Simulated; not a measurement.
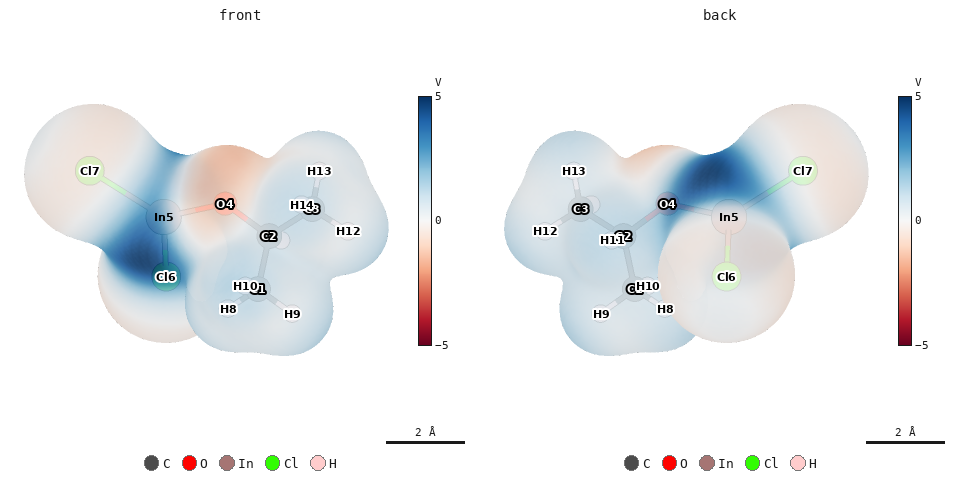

Figure. C3H7Cl2InO. The molecular electrostatic potential painted on the density surface at 0.004 e/bohr³, seen from the front and from behind; red is negative and blue positive.

Geometry: PBE0-D4/def2-TZVP; core potentials replace the inner electrons of In.

All numbers below come from RKS PBE0-D4/def2-TZVPP.

Input

```
crystal:
  periodic: [false, false, false]
  atoms:
    - {symbol: C, position_ang: [-0.460520, 0.493170, 1.211020]}
    - {symbol: C, position_ang: [-0.310113, -0.413153, 0.004804]}
    - {symbol: C, position_ang: [-0.208317, -1.872521, 0.398407]}
    - {symbol: O, position_ang: [0.873255, -0.101417, -0.720456]}
    - {symbol: In, position_ang: [1.050419, 1.589043, -1.693384]}
    - {symbol: Cl, position_ang: [-0.786914, 2.954605, -2.004397]}
    - {symbol: Cl, position_ang: [3.073231, 2.174545, -2.603937]}
    - {symbol: H, position_ang: [-0.569566, 1.539610, 0.906219]}
    - {symbol: H, position_ang: [-1.348199, 0.232020, 1.792122]}
    - {symbol: H, position_ang: [0.416164, 0.405565, 1.857943]}
    - {symbol: H, position_ang: [-1.191431, -0.285304, -0.641116]}
    - {symbol: H, position_ang: [-1.105850, -2.191177, 0.933874]}
    - {symbol: H, position_ang: [-0.090306, -2.498551, -0.487212]}
    - {symbol: H, position_ang: [0.658147, -2.026424, 1.046124]}
basis:
  gaussian: {orbitals: def2-TZVPP}
hamiltonian: {xc: pbe0, dispersion: d4}
output: {orbitals: {seedname: orbitals}}
```

Command:

```sh
dft run in.yaml --threads 4 --pin off --events-out ev --progress --plain --max-ram 11315MiB
```

Question: Where is the surface potential most negative and most positive?

Answer: The most negative region (about −1.4 V) lies over O4, the most positive (about +4.7 V) over In5. Cl6 shows a σ-hole: about +0.2 V at the tip opposite its bond, against about −0.3 V on its flanks. Cl7 shows a σ-hole: about +0.2 V at the tip opposite its bond, against about −0.3 V on its flanks. O4 is a likely acceptor of a hydrogen bond.

Time and hardware: the PBE0-D4/def2-TZVPP single point behind this (14 atoms in its input) took 12 s of wall time on 4 threads of Arm Neoverse V2. The host was shared with other jobs. The program was a development build.
